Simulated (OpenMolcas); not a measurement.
# triplet MgO: a chain of runs

Aim: the energy (ROHF/STO-3G), then the energy (CASSCF(8,8)/STO-3G), then the energy (CASPT2(8,8)/STO-3G), then the energy, then the energy (SC-NEVPT2(8,8)/STO-3G), then a single-point energy, then the energy (MC-PDFT[tPBE](8,8)/STO-3G) of triplet MgO. 

The calculation is run with OpenMolcas 26.06.

**1. The system as given**

MgO has 2 atoms, charge 0, and is taken as a triplet. SMILES of the parent species: `[O]=[Mg]`. The shape is that of a PBE0-D4/def2-TZVP optimisation. That shape belongs to the parent species and isn't relaxed for this state.

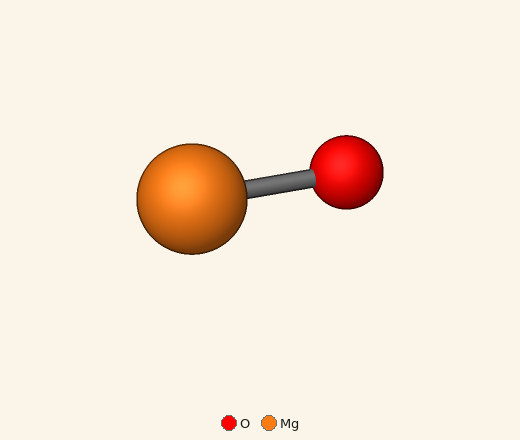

Viewed from a chosen angle; oxygen red, magnesium orange.

**2. The energy at ROHF/STO-3G (run 1)**

The input, step1.input:

```
&GATEWAY
 BasLib=$CurrDir
 BasisSet
 O.STO-3G....
 O1 0.000000 0.000000 -0.045320 angstrom
 End of Basis
 BasisSet
 Mg.STO-3G....
 Mg2 0.000000 0.000000 1.687290 angstrom
 End of Basis

&SEWARD

&SCF
 UHF
 Spin=3
 PrOrbitals=1 1

&RASSCF
 FileOrb=$Project.UnaOrb
 Spin=3
 Nactel=2 0 0
 Inactive=9
 Ras2=2
 OutOrbitals=Canonical
 OrbListing=Nothing
```

The basis set STO-3G is read from a file made from the Basis Set Exchange's data (not shown).

Launch:

```bash
export MOLCAS_MEM=1860
pymolcas step1.input > step1.log
```

What it wrote:

```text
--- Start Module: gateway ---
[...]
--- Stop Module: gateway /rc=_RC_ALL_IS_WELL_ ---
[...]
      Basis functions           14
[...]
--- Start Module: scf ---
[...]
       Convergence after  19 Iterations
[...]
::    Total SCF energy                               -270.8644345675
[...]
      Total spin, S                                     1.0036960810
[...]
--- Stop Module: scf /rc=_RC_ALL_IS_WELL_ ---
--- Start Module: rasscf ---
[...]
      Number of active orbitals                  2
[...]
      Spin quantum number                      1.0
[...]
      Active orbitals                            2
[...]
      Number of CSFs                             1
[...]
      Number of root(s) required                 1
[...]
      Convergence after  8 iterations
[...]
      printout of CI-coefficients larger than  0.05 for root  1
      energy=    -270.861417
      conf/sym  11     Coeff  Weight
             1  uu   1.00000 1.00000
      Natural orbitals and occupation numbers for root  1
      sym 1:   1.000000   1.000000
      ************************************************************************************************************************
      *                                                    Final results                                                     *
[...]
::    RASSCF root number  1 Total energy:   -270.86141687
[...]
      Total electronic charge=   20.000000
      Total            charge=   -0.000000
[...]
      Dipole Moment (debye):
      Origin of the operator (angstrom)=    0.0000    0.0000    0.9941
                   X= -1.6431E-14               Y= -6.4040E-14               Z=  3.5250E+00           Total=  3.5250E+00
      Quadrupole Moment (debye*angstrom):
[...]
--- Stop Module: rasscf /rc=_RC_ALL_IS_WELL_ ---
[...]
```

Run time: 2.4 s. Hardware: 1 thread of Arm Neoverse V1, shared host; peak memory 0.37 GiB.

**3. A single-point energy at CASSCF(8,8)/STO-3G (run 2)**

The input, step2.inp:

```
* MgO CASSCF

&GATEWAY
 BASLIB=$CurrDir
 BASISSET
 O.STO-3G....
 O1 0.000000 0.000000 -0.045320 angstrom
 End of Basis
 BASISSET
 Mg.STO-3G....
 Mg2 0.000000 0.000000 1.687290 angstrom
 End of Basis

&SEWARD

&RASSCF
 FILEORB=$CurrDir/step1.RasOrb
 SPIN=3
 NACTEL=8 0 0
 INACTIVE=6
 RAS2=8
 ORBLISTING=Nothing
 ORBAPPEAR=Compact
```

The basis set STO-3G is read from a file made from the Basis Set Exchange's data (not shown).

Launch:

```bash
export MOLCAS_MEM=1860
pymolcas step2.inp > step2.log
```

What it wrote:

```text
--- Start Module: gateway ---
[...]
--- Stop Module: gateway /rc=_RC_ALL_IS_WELL_ ---
--- Start Module: seward ---
[...]
      Basis functions           14
--- Stop Module: seward /rc=_RC_ALL_IS_WELL_ ---
--- Start Module: rasscf ---
[...]
      Number of active orbitals                  8
[...]
      Spin quantum number                      1.0
[...]
      Active orbitals                            8
[...]
      Number of CSFs                          2352
[...]
      Number of root(s) required                 1
[...]
      Convergence after  8 iterations
[...]
      printout of CI-coefficients larger than  0.05 for root  1
      energy=    -270.892599
      conf/sym  11111111     Coeff  Weight
             1  222uu000   0.98386 0.96798
           102  2u2ud00u   0.05725 0.00328
           105  2u2uu00d   0.05060 0.00256
           338  202uu002  -0.05335 0.00285
      Natural orbitals and occupation numbers for root  1
      sym 1:   1.998248   1.966147   1.989704   0.998625   0.999170   0.015763   0.010345   0.021998
      ************************************************************************************************************************
      *                                                    Final results                                                     *
[...]
::    RASSCF root number  1 Total energy:   -270.89259863
[...]
      Total electronic charge=   20.000000
      Total            charge=   -0.000000
[...]
      Dipole Moment (debye):
      Origin of the operator (angstrom)=    0.0000    0.0000    0.9941
                   X= -4.6620E-14               Y=  4.2920E-14               Z=  2.7368E+00           Total=  2.7368E+00
      Quadrupole Moment (debye*angstrom):
[...]
--- Stop Module: rasscf /rc=_RC_ALL_IS_WELL_ ---
[...]
```

Wall time 1.9 s (1 thread of Arm Neoverse V1, shared host); peak memory 0.37 GiB.

**4. The energy at CASPT2(8,8)/STO-3G (run 3)**

The input, step3.input:

```
* MgO CASPT2
>>> EXPORT MOLCAS_PRINT=2

&GATEWAY
  BasLib=$CurrDir
  BasisSet
  O.STO-3G....
  O1 0.000000 0.000000 -0.045320 angstrom
  End of Basis
  BasisSet
  Mg.STO-3G....
  Mg2 0.000000 0.000000 1.687290 angstrom
  End of Basis

&SEWARD

&RASSCF
  FileOrb=$CurrDir/step2.RasOrb
  Spin=3
  Nactel=8 0 0
  Inactive=6
  Ras2=8
  OrbListing=Nothing
  OrbAppear=Compact

&CASPT2
  IPEA=0.25
  Imaginary=0.1
  Frozen=2
```

The basis set STO-3G is read from a file made from the Basis Set Exchange's data (not shown).

Launch:

```bash
export MOLCAS_MEM=1860
pymolcas step3.input > step3.log
```

What it wrote:

```text
--- Start Module: gateway ---
[...]
--- Stop Module: gateway /rc=_RC_ALL_IS_WELL_ ---
[...]
      Basis functions           14
[...]
--- Start Module: rasscf ---
[...]
      Number of active orbitals                  8
[...]
      Spin quantum number                      1.0
[...]
      Active orbitals                            8
[...]
      Number of CSFs                          2352
[...]
      Number of root(s) required                 1
[...]
      Convergence after  5 iterations
[...]
      printout of CI-coefficients larger than  0.05 for root  1
      energy=    -270.892599
      conf/sym  11111111     Coeff  Weight
             1  222uu000  -0.98386 0.96798
           102  2u2ud00u  -0.05725 0.00328
           105  2u2uu00d  -0.05060 0.00256
           338  202uu002   0.05334 0.00285
      Natural orbitals and occupation numbers for root  1
      sym 1:   1.998248   1.966146   1.989704   0.998625   0.999170   0.015763   0.010345   0.021998
      ************************************************************************************************************************
      *                                                    Final results                                                     *
[...]
::    RASSCF root number  1 Total energy:   -270.89259863
[...]
      Total electronic charge=   20.000000
      Total            charge=   -0.000000
[...]
      Dipole Moment (debye):
      Origin of the operator (angstrom)=    0.0000    0.0000    0.9941
                   X= -4.3193E-14               Y=  4.4863E-14               Z=  2.7367E+00           Total=  2.7367E+00
      Quadrupole Moment (debye*angstrom):
[...]
--- Stop Module: rasscf /rc=_RC_ALL_IS_WELL_ ---
--- Start Module: caspt2 ---
[...]
 ###    WARNING: User changed nr of frozen orbitals.                         ###
 ###############################################################################
[...]
      E2 (Variational):          -0.0157391378
      Total energy:            -270.9083377723
[...]
      Reference weight:           0.99695
[...]
::    CASPT2 Root  1     Total energy:   -270.90833777
[...]
--- Stop Module: caspt2 /rc=_RC_ALL_IS_WELL_ ---
[...]
```

Run time: 2.5 s. Hardware: 1 thread of Arm Neoverse V1, shared host; peak memory 0.37 GiB.

**5. The energy at CASPT2[IPEA 0](8,8)/STO-3G (run 4)**

The input, step4.input:

```
&GATEWAY
BasLib
$CurrDir
BasisSet
O.STO-3G....
O1 0.000000 0.000000 -0.045320 angstrom
End of Basis
BasisSet
Mg.STO-3G....
Mg2 0.000000 0.000000 1.687290 angstrom
End of Basis
&SEWARD
&RASSCF
FileOrb
$CurrDir/step2.RasOrb
Spin
3
Nactel
8 0 0
Inactive
6
Ras2
8
OrbListing
Nothing
OrbAppear
Compact
&CASPT2
IPEA
0
Imaginary
0.1
Frozen
2
```

The basis set STO-3G is read from a file made from the Basis Set Exchange's data (not shown).

Launch:

```bash
export MOLCAS_MEM=1860
pymolcas step4.input > step4.log
```

What it wrote:

```text
--- Start Module: gateway ---
[...]
--- Stop Module: gateway /rc=_RC_ALL_IS_WELL_ ---
[...]
      Basis functions           14
[...]
--- Start Module: rasscf ---
[...]
      Number of active orbitals                  8
[...]
      Spin quantum number                      1.0
[...]
      Active orbitals                            8
[...]
      Number of CSFs                          2352
[...]
      Number of root(s) required                 1
[...]
      Convergence after  5 iterations
[...]
      printout of CI-coefficients larger than  0.05 for root  1
      energy=    -270.892599
      conf/sym  11111111     Coeff  Weight
             1  222uu000  -0.98386 0.96798
           102  2u2ud00u  -0.05725 0.00328
           105  2u2uu00d  -0.05060 0.00256
           338  202uu002   0.05334 0.00285
      Natural orbitals and occupation numbers for root  1
      sym 1:   1.998248   1.966146   1.989704   0.998625   0.999170   0.015763   0.010345   0.021998
      ************************************************************************************************************************
      *                                                    Final results                                                     *
[...]
::    RASSCF root number  1 Total energy:   -270.89259863
[...]
      Total electronic charge=   20.000000
      Total            charge=   -0.000000
[...]
      Dipole Moment (debye):
      Origin of the operator (angstrom)=    0.0000    0.0000    0.9941
                   X= -4.3193E-14               Y=  4.4863E-14               Z=  2.7367E+00           Total=  2.7367E+00
      Quadrupole Moment (debye*angstrom):
[...]
--- Stop Module: rasscf /rc=_RC_ALL_IS_WELL_ ---
--- Start Module: caspt2 ---
[...]
 ###    WARNING: User changed nr of frozen orbitals.                         ###
 ###############################################################################
[...]
      E2 (Variational):          -0.0158395870
      Total energy:            -270.9084382216
[...]
      Reference weight:           0.99690
[...]
::    CASPT2 Root  1     Total energy:   -270.90843822
[...]
--- Stop Module: caspt2 /rc=_RC_ALL_IS_WELL_ ---
[...]
```

It took 2.5 s on 1 thread of Arm Neoverse V1, shared host; peak memory 0.37 GiB.

**6. A single-point energy at SC-NEVPT2(8,8)/STO-3G (run 5)**

The input, step5.inp:

```
>>> EXPORT MOLCAS_PRINT=2
&GATEWAY
BasLib=$CurrDir
BasisSet
O.STO-3G....
O1 0.000000 0.000000 -0.045320 angstrom
End of Basis
BasisSet
Mg.STO-3G....
Mg2 0.000000 0.000000 1.687290 angstrom
End of Basis
&SEWARD
&RASSCF
FileOrb=$CurrDir/step2.RasOrb
Spin=3
Nactel=8 0 0
Inactive=6
Ras2=8
OrbListing=Nothing
OrbAppear=Compact
&CASPT2
SC-NEVPT2
Frozen=2
```

The basis set STO-3G is read from a file made from the Basis Set Exchange's data (not shown).

Launch:

```bash
export MOLCAS_MEM=1860
pymolcas step5.inp > step5.log
```

What it wrote:

```text
--- Start Module: gateway ---
[...]
--- Stop Module: gateway /rc=_RC_ALL_IS_WELL_ ---
[...]
      Basis functions           14
[...]
--- Start Module: rasscf ---
[...]
      Number of active orbitals                  8
[...]
      Spin quantum number                      1.0
[...]
      Active orbitals                            8
[...]
      Number of CSFs                          2352
[...]
      Number of root(s) required                 1
[...]
      Convergence after  5 iterations
[...]
      printout of CI-coefficients larger than  0.05 for root  1
      energy=    -270.892599
      conf/sym  11111111     Coeff  Weight
             1  222uu000  -0.98386 0.96798
           102  2u2ud00u  -0.05725 0.00328
           105  2u2uu00d  -0.05060 0.00256
           338  202uu002   0.05334 0.00285
      Natural orbitals and occupation numbers for root  1
      sym 1:   1.998248   1.966146   1.989704   0.998625   0.999170   0.015763   0.010345   0.021998
      ************************************************************************************************************************
      *                                                    Final results                                                     *
[...]
::    RASSCF root number  1 Total energy:   -270.89259863
[...]
      Total electronic charge=   20.000000
      Total            charge=   -0.000000
[...]
      Dipole Moment (debye):
      Origin of the operator (angstrom)=    0.0000    0.0000    0.9941
                   X= -4.3193E-14               Y=  4.4863E-14               Z=  2.7367E+00           Total=  2.7367E+00
      Quadrupole Moment (debye*angstrom):
[...]
--- Stop Module: rasscf /rc=_RC_ALL_IS_WELL_ ---
--- Start Module: caspt2 ---
[...]
 ###    WARNING: User changed nr of frozen orbitals.                         ###
 ###############################################################################
[...]
      E2 (Variational):          -0.0149453051
[...]
      E2 (Variational):          -0.0148754329
      Total energy:            -270.9074740674
[...]
      Reference weight:           0.99725
[...]
::    SC-NEVPT2 Root  1     Total energy:   -270.90747407
[...]
--- Stop Module: caspt2 /rc=_RC_ALL_IS_WELL_ ---
[...]
```

Run time: 3.3 s. Hardware: 1 thread of Arm Neoverse V1, shared host; peak memory 0.37 GiB.

**7. A single-point energy at PC-NEVPT2(8,8)/STO-3G (run 6)**

The input, step6.inp:

```
&gateway
 baslib=$CurrDir
 basisset
 O.STO-3G....
 O1 0.000000 0.000000 -0.045320 angstrom
 End of Basis
 basisset
 Mg.STO-3G....
 Mg2 0.000000 0.000000 1.687290 angstrom
 End of Basis

&seward

&rasscf
 fileorb=$CurrDir/step2.RasOrb
 spin=3
 nactel=8 0 0
 inactive=6
 ras2=8
 orblisting=Nothing
 orbappear=Compact

&caspt2
 pc-nevpt2
 frozen=2
```

The basis set STO-3G is read from a file made from the Basis Set Exchange's data (not shown).

Launch:

```bash
export MOLCAS_MEM=1860
pymolcas step6.inp > step6.log
```

What it wrote:

```text
--- Start Module: gateway ---
[...]
--- Stop Module: gateway /rc=_RC_ALL_IS_WELL_ ---
[...]
      Basis functions           14
[...]
--- Start Module: rasscf ---
[...]
      Number of active orbitals                  8
[...]
      Spin quantum number                      1.0
[...]
      Active orbitals                            8
[...]
      Number of CSFs                          2352
[...]
      Number of root(s) required                 1
[...]
      Convergence after  5 iterations
[...]
      printout of CI-coefficients larger than  0.05 for root  1
      energy=    -270.892599
      conf/sym  11111111     Coeff  Weight
             1  222uu000  -0.98386 0.96798
           102  2u2ud00u  -0.05725 0.00328
           105  2u2uu00d  -0.05060 0.00256
           338  202uu002   0.05334 0.00285
      Natural orbitals and occupation numbers for root  1
      sym 1:   1.998248   1.966146   1.989704   0.998625   0.999170   0.015763   0.010345   0.021998
      ************************************************************************************************************************
      *                                                    Final results                                                     *
[...]
::    RASSCF root number  1 Total energy:   -270.89259863
[...]
      Total electronic charge=   20.000000
      Total            charge=   -0.000000
[...]
      Dipole Moment (debye):
      Origin of the operator (angstrom)=    0.0000    0.0000    0.9941
                   X= -4.3193E-14               Y=  4.4863E-14               Z=  2.7367E+00           Total=  2.7367E+00
      Quadrupole Moment (debye*angstrom):
[...]
--- Stop Module: rasscf /rc=_RC_ALL_IS_WELL_ ---
--- Start Module: caspt2 ---
[...]
 ###    WARNING: User changed nr of frozen orbitals.                         ###
 ###############################################################################
[...]
      E2 (Variational):          -0.0149453051
[...]
      E2 (Variational):          -0.0148754329
      Total energy:            -270.9074740674
[...]
      Reference weight:           0.99725
[...]
::    PC-NEVPT2 Root  1     Total energy:   -270.90754394
[...]
--- Stop Module: caspt2 /rc=_RC_ALL_IS_WELL_ ---
[...]
```

It took 3.3 s on 1 thread of Arm Neoverse V1, shared host; peak memory 0.37 GiB.

**8. A single-point energy at MC-PDFT[tPBE](8,8)/STO-3G (run 7)**

The input, step7.inp:

```
>>> EXPORT MOLCAS_PRINT=2
&GATEWAY
BasLib
$CurrDir
BasisSet
O.STO-3G....
O1 0.000000 0.000000 -0.045320 angstrom
End of Basis
BasisSet
Mg.STO-3G....
Mg2 0.000000 0.000000 1.687290 angstrom
End of Basis
&SEWARD
&RASSCF
FileOrb
$CurrDir/step2.RasOrb
Spin
3
Nactel
8 0 0
Inactive
6
Ras2
8
OrbListing
Nothing
OrbAppear
Compact
&MCPDFT
KSDFT
T:PBE
```

The basis set STO-3G is read from a file made from the Basis Set Exchange's data (not shown).

Launch:

```bash
export MOLCAS_MEM=1860
pymolcas step7.inp > step7.log
```

What it wrote:

```text
--- Start Module: gateway ---
[...]
--- Stop Module: gateway /rc=_RC_ALL_IS_WELL_ ---
[...]
      Basis functions           14
[...]
--- Start Module: rasscf ---
[...]
      Number of active orbitals                  8
[...]
      Spin quantum number                      1.0
[...]
      Active orbitals                            8
[...]
      Number of CSFs                          2352
[...]
      Number of root(s) required                 1
[...]
      Convergence after  5 iterations
[...]
      printout of CI-coefficients larger than  0.05 for root  1
      energy=    -270.892599
      conf/sym  11111111     Coeff  Weight
             1  222uu000  -0.98386 0.96798
           102  2u2ud00u  -0.05725 0.00328
           105  2u2uu00d  -0.05060 0.00256
           338  202uu002   0.05334 0.00285
      Natural orbitals and occupation numbers for root  1
      sym 1:   1.998248   1.966146   1.989704   0.998625   0.999170   0.015763   0.010345   0.021998
      ************************************************************************************************************************
      *                                                    Final results                                                     *
[...]
::    RASSCF root number  1 Total energy:   -270.89259863
[...]
      Total electronic charge=   20.000000
      Total            charge=   -0.000000
[...]
      Dipole Moment (debye):
      Origin of the operator (angstrom)=    0.0000    0.0000    0.9941
                   X= -4.3193E-14               Y=  4.4863E-14               Z=  2.7367E+00           Total=  2.7367E+00
      Quadrupole Moment (debye*angstrom):
[...]
--- Stop Module: rasscf /rc=_RC_ALL_IS_WELL_ ---
--- Start Module: mcpdft ---
[...]
 ###    WARNING: Deprecation warning: KSDF should be replaced                ###
 ###    with FUNC keyword                                                    ###
 ###############################################################################
[...]
::    MCPDFT root number  1 Total energy:   -271.34866396
--- Stop Module: mcpdft /rc=_RC_ALL_IS_WELL_ ---
[...]
```

It took 2.1 s on 1 thread of Arm Neoverse V1, shared host; peak memory 0.37 GiB.

**9. Summary of results**

| quantity | value |
| --- | --- |
| run 1, ROHF/STO-3G: total energy | -270.86142 Eh |
| run 1, ROHF/STO-3G: dipole moment | 3.52 D |
| run 2, CASSCF(8,8)/STO-3G: total energy | -270.89260 Eh |
| run 2, CASSCF(8,8)/STO-3G: dipole moment (CASSCF density) | 2.74 D |
| run 3, CASPT2(8,8)/STO-3G: total energy | -270.90834 Eh |
| run 3, CASPT2(8,8)/STO-3G: dipole moment (CASSCF density) | 2.74 D |
| run 4, CASPT2[IPEA 0](8,8)/STO-3G: total energy | -270.90844 Eh |
| run 4, CASPT2[IPEA 0](8,8)/STO-3G: dipole moment (CASSCF density) | 2.74 D |
| run 5, SC-NEVPT2(8,8)/STO-3G: total energy | -270.90747 Eh |
| run 5, SC-NEVPT2(8,8)/STO-3G: dipole moment (CASSCF density) | 2.74 D |
| run 6, PC-NEVPT2(8,8)/STO-3G: total energy | -270.90754 Eh |
| run 6, PC-NEVPT2(8,8)/STO-3G: dipole moment (CASSCF density) | 2.74 D |
| run 7, MC-PDFT[tPBE](8,8)/STO-3G: total energy | -271.34866 Eh |
| run 7, MC-PDFT[tPBE](8,8)/STO-3G: dipole moment (CASSCF density) | 2.74 D |
